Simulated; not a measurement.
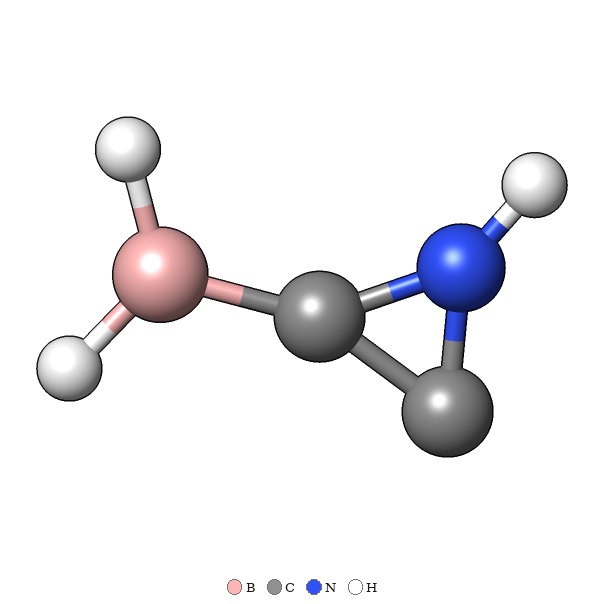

State: neutral, doublet. The computed structure is the end point of a PBE0-D4/def2-TZVP optimisation. No frequency run is at hand to confirm it as a minimum. Properties computed with UKS r2SCAN-D4/def2-TZVPP.

What does the calculation give?

The species is C2H3BN.
- ⟨S²⟩ of the determinant: 0.760
- dispersion correction: −2.4 kJ/mol

Cost: the r2SCAN-D4/def2-TZVPP run behind this (7 atoms in its input) took 8 s of wall time on 2 threads of Arm Neoverse V2. The host was shared, and the program was a development build.
